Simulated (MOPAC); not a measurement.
# MNDOD run of CHFNSi (SMILES N#C[SiH]F)

What is the adiabatic ionisation energy of CHFNSi at MNDOD? 

The results are computed with MOPAC 23.2.5.

18 further runs of the same task are left out: 18 set aside as unsound or not needed.

### 1 Starting point

CHFNSi: 5 atoms, total charge 0, spin state doublet. As SMILES, `N#C[SiH]F`. All atoms were displaced at random from a relaxed shape. The run starts from this shape.

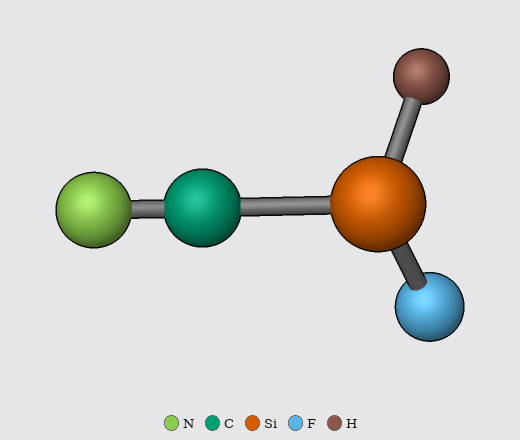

Viewed from a chosen angle; nitrogen green, carbon teal, silicon orange, fluorine blue, hydrogen brown.

### 2 A structure relaxation at MNDOD

calc.mop

```
MNDOD CYCLES=300 DISP DOUBLET PRECISE GNORM=0.05 BONDS THREADS=1 AUX(PRECISION=6)
CHFNSi charge 0

N 1.353995 1 -1.157936 1 1.388924 1
C 0.712936 1 -0.598612 1 0.619261 1
Si -0.140515 1 0.298861 1 -0.756929 1
F -1.567216 1 -0.351380 1 -0.916914 1
H -0.278435 1 1.715823 1 -0.368948 1
```

Started as:

```sh
$ mopac calc.mop
```

calc.out:

```text
MOPAC v23.2.5
MNDOD CALCULATION RESULTS
[...]
 *  GNORM      - EXIT WHEN GRADIENT NORM DROPS BELOW 0.050
[...]
           Empirical Formula: C H N Si F  =     5 atoms
      MOLECULAR POINT GROUP   :   C1
[...]
 CYCLE:     1 TIME:   0.000 TIME LEFT:  2.00D  GRAD.:   212.985 HEAT: -35.61299
[...]
 CYCLE:    18 TIME:   0.000 TIME LEFT:  2.00D  GRAD.:     0.024 HEAT: -44.32169
[...]
     SCF FIELD WAS ACHIEVED
[...]
                              SUM =        -44.32169 KCAL/MOL = FINAL HEAT OF FORMATION
          TOTAL ENERGY            =       -915.47961 EV
          ELECTRONIC ENERGY       =      -1889.42597 EV
          CORE-CORE REPULSION     =        973.94636 EV
          COSMO AREA              =        107.33 SQUARE ANGSTROMS
          COSMO VOLUME            =         93.41 CUBIC ANGSTROMS
          GRADIENT NORM           =          0.02383          =       0.01066 PER ATOM
          IONIZATION POTENTIAL    =          9.687980 EV
          ALPHA SOMO LUMO (EV)    =         -9.688  0.923
          BETA  SOMO LUMO (EV)    =        -13.651 -1.163
          NO. OF ALPHA ELECTRONS  =         11
          NO. OF BETA  ELECTRONS  =         10
          MOLECULAR WEIGHT        =         74.1095         POINT GROUP:  C1
[...]
                             CARTESIAN COORDINATES
   1    N        1.371735727    -1.158955175     1.417821790
   2    C        0.765387108    -0.586036344     0.598938446
   3   Si       -0.128087167     0.301939334    -0.714447304
   4    F       -1.650916930    -0.354552121    -0.971704952
   5    H       -0.227842979     1.673732443    -0.392890251
           Empirical Formula: C H N Si F  =     5 atoms
      MOLECULAR POINT GROUP   :   C1
[...]
              NET ATOMIC CHARGES AND DIPOLE CONTRIBUTIONS
  ATOM NO.   TYPE          CHARGE      No. of ELECS.   s-Pop       p-Pop       d-Pop
    1          N          -0.023245        5.0232     1.81748     3.20577
    2          C          -0.342506        4.3425     1.38336     2.95915
    3         Si           0.894683        3.1053     1.13727     1.61984     0.34821
    4          F          -0.273324        7.2733     1.82786     5.44546
    5          H          -0.255608        1.2556     1.25561
 DIPOLE           X         Y         Z       TOTAL
 POINT-CHG.     0.484     0.802    -2.456     2.628
 HYBRID        -0.445     0.215     0.571     0.755
 SUM            0.039     1.017    -1.885     2.142
[...]
                    (S**2)  =    0.751203
[...]
 * JOB ENDED NORMALLY *
[...]
```

Wall time 0.08 s (1 thread of Arm Neoverse V1, shared host).

Steps, from the record of the run:

```csv
step,energy from the first frame kept (eV),largest force (eV/Å)
0,0.0000,5.6054
1,-0.0749,8.2151
2,-0.3132,1.6746
3,-0.3153,2.1958
4,-0.3652,0.4325
5,-0.3719,0.2335
6,-0.3754,0.1319
7,-0.3757,0.1222
8,-0.3762,0.0591
9,-0.3767,0.0586
10,-0.3773,0.0957
11,-0.3776,0.0499
12,-0.3776,0.0205
13,-0.3776,0.0074
14,-0.3776,0.0059
15,-0.3776,0.0042
16,-0.3776,0.0028
17,-0.3776,0.0007
```

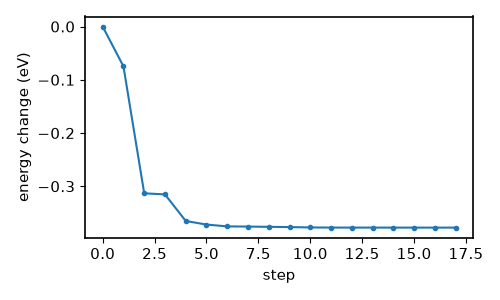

Energy along the run.

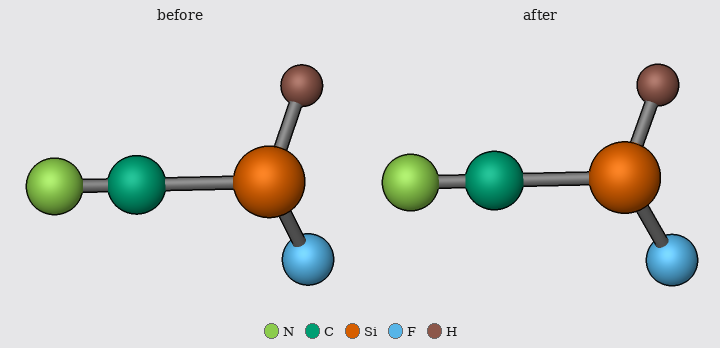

Before and after, at one scale.

After the run. Bond lengths: N1–C2 1.169 Å, C2–Si3 1.820 Å, Si3–F4 1.678 Å, Si3–H5 1.413 Å. Angles: N1–C2–Si3 178.0°, C2–Si3–F4 111.4°, C2–Si3–H5 110.1°, F4–Si3–H5 110.5°.

### 3 The singlet cation: a structure relaxation at MNDOD

calc.mop

```
disp cycles=300 gnorm=0.05 charge=1 mndod aux(precision=9) threads=1
CHFNSi optimise

N      1.371736 +1    -1.158955 +1     1.417822 +1
C      0.765387 +1    -0.586036 +1     0.598938 +1
Si    -0.128087 +1     0.301939 +1    -0.714447 +1
F     -1.650917 +1    -0.354552 +1    -0.971705 +1
H     -0.227843 +1     1.673732 +1    -0.392890 +1
```

Started as:

```sh
$ mopac calc.mop
```

calc.out:

```text
MOPAC v23.2.5
MNDOD CALCULATION RESULTS
[...]
 *  GNORM      - EXIT WHEN GRADIENT NORM DROPS BELOW 0.050
[...]
           Empirical Formula: C H N Si F  =     5 atoms
      MOLECULAR POINT GROUP   :   C1
[...]
 CYCLE:     1 TIME:   0.008 TIME LEFT:  2.00D  GRAD.:   125.688 HEAT:  172.5588
[...]
 CYCLE:    21 TIME:   0.000 TIME LEFT:  2.00D  GRAD.:     0.037 HEAT:  150.9533
[...]
     SCF FIELD WAS ACHIEVED
[...]
                              SUM =        150.95334 KCAL/MOL = FINAL HEAT OF FORMATION
          TOTAL ENERGY            =       -907.01185 EV
          ELECTRONIC ENERGY       =      -1885.97120 EV
          CORE-CORE REPULSION     =        978.95935 EV
          COSMO AREA              =        106.48 SQUARE ANGSTROMS
          COSMO VOLUME            =         92.48 CUBIC ANGSTROMS
          GRADIENT NORM           =          0.03689          =       0.01650 PER ATOM
          IONIZATION POTENTIAL    =         19.511642 EV
          HOMO LUMO ENERGIES (EV) =        -19.512 -7.289
          NO. OF FILLED LEVELS    =         10
          MOLECULAR WEIGHT        =         74.1095         POINT GROUP:  Cs
[...]
                             CARTESIAN COORDINATES
   1    N        1.442864225    -1.177183076     1.352380938
   2    C        0.758767217    -0.576988148     0.611371666
   3   Si       -0.252931459     0.326625970    -0.491517042
   4    F       -1.622292457    -0.359960102    -1.084047444
   5    H        0.064601496     1.603612835    -0.880906128
           Empirical Formula: C H N Si F  =     5 atoms
      MOLECULAR POINT GROUP   :   Cs
[...]
              NET ATOMIC CHARGES AND DIPOLE CONTRIBUTIONS
  ATOM NO.   TYPE          CHARGE      No. of ELECS.   s-Pop       p-Pop       d-Pop
    1          N           0.262360        4.7376     1.82206     2.91558
    2          C          -0.506517        4.5065     1.34879     3.15773
    3         Si           1.613863        2.3861     0.89205     1.15561     0.33848
    4          F          -0.201042        7.2010     1.82333     5.37772
    5          H          -0.168664        1.1687     1.16866
 DIPOLE           X         Y         Z       TOTAL
 POINT-CHG.     0.079     2.762    -1.249     3.033
 HYBRID        -0.103     0.194    -0.161     0.273
 SUM           -0.024     2.957    -1.410     3.276
[...]
 * JOB ENDED NORMALLY *
[...]
```

It took 0.06 s on 1 thread of Arm Neoverse V1, shared host.

Steps, from the record of the run:

```csv
step,energy from the first frame kept (eV),largest force (eV/Å)
0,0.0000,4.3920
1,-0.1782,6.3141
2,-0.4376,3.5860
3,-0.6568,2.0691
4,-0.7606,2.6991
5,-0.8457,0.8801
6,-0.8863,0.8483
7,-0.9029,0.7069
8,-0.9202,0.4336
9,-0.9274,0.2659
10,-0.9313,0.1763
11,-0.9343,0.1992
12,-0.9358,0.0916
13,-0.9364,0.0417
14,-0.9366,0.0336
15,-0.9367,0.0532
16,-0.9368,0.0410
17,-0.9369,0.0128
18,-0.9369,0.0057
19,-0.9369,0.0017
20,-0.9369,0.0010
```

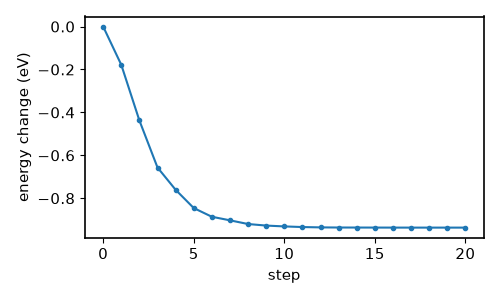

Energy along the run.

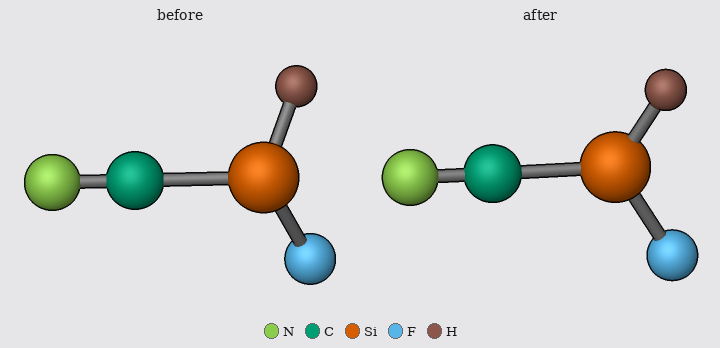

Before and after, at one scale.

After the run. Bond lengths: N1–C2 1.174 Å, C2–Si3 1.748 Å, Si3–F4 1.642 Å, Si3–H5 1.372 Å. Angles: N1–C2–Si3 179.6°, C2–Si3–F4 119.6°, C2–Si3–H5 121.7°, F4–Si3–H5 118.7°.

### 4 Results

Level: MNDOD.

| quantity | value |
| --- | --- |
| run 1, MNDOD: total energy at the end | -33.64326 Eh |
| run 1, MNDOD: dipole moment | 2.14 D |
| run 1, MNDOD: HOMO energy (over α and β) | -9.69 eV |
| run 1, MNDOD: LUMO energy (over α and β) | -1.16 eV |
| run 1, MNDOD: heat of formation | -44.3 kcal/mol |
| run 1, MNDOD: ⟨S²⟩ | 0.751 |
| singlet cation: total energy at the end | -33.33207 Eh |
| singlet cation: HOMO energy | -19.51 eV |
| singlet cation: LUMO energy | -7.29 eV |
| singlet cation: HOMO–LUMO gap | 12.22 eV |
| singlet cation: heat of formation | 151.0 kcal/mol |
| adiabatic ionisation energy (to the singlet cation, no zero-point term) | 8.468 eV |

**Reading.** The adiabatic ionisation energy (to the singlet cation, no zero-point term) is 8.47 eV (195 kcal/mol). The optimisation (run 1, MNDOD) took 17 steps and changed the energy by -0.378 eV. The optimisation (singlet cation) took 20 steps and changed the energy by -0.937 eV.
